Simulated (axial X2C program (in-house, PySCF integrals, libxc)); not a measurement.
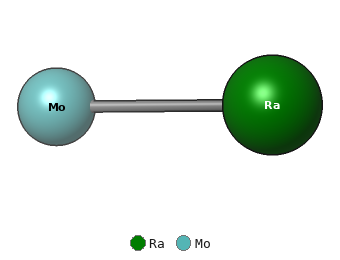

**Figure 1.** The molecule at the reference distance of 3.683 Å.

**Relativistic diatomic calculation for RaMo**

System: RaMo, single determinant with M_S = 3 and |Λ| = 0.
Method: PBE, spin-free X2C-1e, Ra dyall-v2z, Mo dyall-v2z (cores contracted) (axial X2C program (in-house, PySCF integrals, libxc)).

**Log**
```
spin-free X2C-1e  PBE
basis functions 231  fitting functions 1325  grid points 5807
iter        total energy     max residual
   1     -29030.008379421     2.92e-01
   2     -29030.013613974     8.69e-03
   3     -29030.009553312     2.01e-02
   4     -29030.014003547     3.98e-03
   5     -29030.014380244     5.25e-04
   6     -29030.014392632     2.28e-04
   7     -29030.014393983     3.92e-05
   8     -29030.014394062     2.24e-05
   9     -29030.014394096     6.73e-06
  10     -29030.014394100     1.57e-06
  11     -29030.014394101     3.13e-07
converged
one-electron -40638.84390991  Coulomb 11650.24215858  exact exchange 0.00000000  xc functional -572.45770700  nuclear repulsion 531.04506423
```

**The points of the curve**

| R (Å) | E (hartree) | dipole (D; origin at the first atom, positive when the second is positive) | highest filled (eV) | lowest empty (eV) |
| --- | --- | --- | --- | --- |
| 3.204 | −29030.009220 | −1.85 | −2.94 | −2.28 |
| 3.352 | −29030.012893 | −2.00 | −2.98 | −2.14 |
| 3.462 | −29030.014204 | −2.11 | −3.02 | −2.15 |
| 3.572 | −29030.014623 | −2.20 | −3.05 | −2.17 |
| 3.683 | −29030.014394 | −2.27 | −3.08 | −2.19 |
| 3.812 | −29030.013553 | −2.33 | −3.12 | −2.21 |
| 3.941 | −29030.012298 | −2.37 | −3.15 | −2.24 |
| 4.106 | −29030.010352 | −2.37 | −3.19 | −2.26 |
| 4.309 | −29030.007782 | −2.32 | −3.23 | −2.28 |
| 4.604 | −29030.004195 | −2.15 | −3.28 | −2.29 |

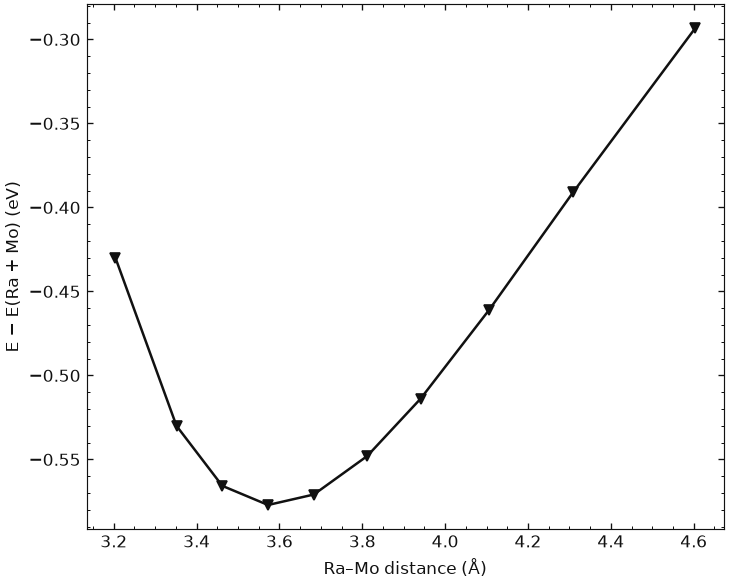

**Figure 2.** Energy at 10 bond lengths, for one set of occupations held fixed; the line joins the points. A polynomial of degree 6 through 9 points gives rₑ = 3.583 Å, ωₑ = 74.52 cm⁻¹, ωₑxₑ = 0.24 cm⁻¹ and Bₑ = 0.01922 cm⁻¹. The minimum lies 0.58 eV below Ra + Mo, each computed as one determinant at the same level.

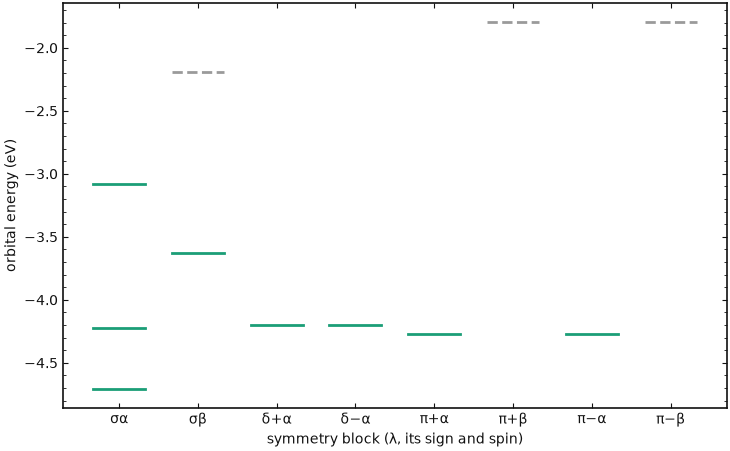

**Figure 3.** Orbital energies near the frontier at 3.68 Å, filled (solid) and empty (dashed); a label such as π−α means λ = −1 and α spin. The highest filled orbital (σα; 58 % Ra s, 15 % Mo p) lies at −3.08 eV, the lowest empty one (σβ; 28 % Mo s, 24 % Ra s) at −2.19 eV.

**The input**
```
{"zs": [88, 42], "q": 0, "bas": ["dyall-v2z", "dyall-v2z"], "levels": ["PBE0", "HF", "PBE", "PBEsol"], "cc": false, "r0": 3.39, "npts": 10, "nst": 2, "ntry": 6}
```

The line is the task of a batch: nuclear charges, charge, bases, the levels to run, a first guess of the distance and further settings. This report covers PBE without spin-orbit coupling. The log is that of the reference distance 3.683 Å.

The run was one of a batch that the task file lists, launched with:
```bash
python <driver script> task.json out
```

**Summary**

| quantity | value |
| --- | --- |
| outcome | converged |
| bond length rₑ | 3.583 Å |
| ωₑ | 74.52 cm⁻¹ |
| energy at the minimum | −29030.01463 hartree |
| depth below the fragments | 0.58 eV |
| largest ⟨S²⟩ along the curve | 12.02 |
| hardware | 1 thread of Arm Neoverse N1, 90 GiB of memory available, shared host |
| wall time | 7.9 s |
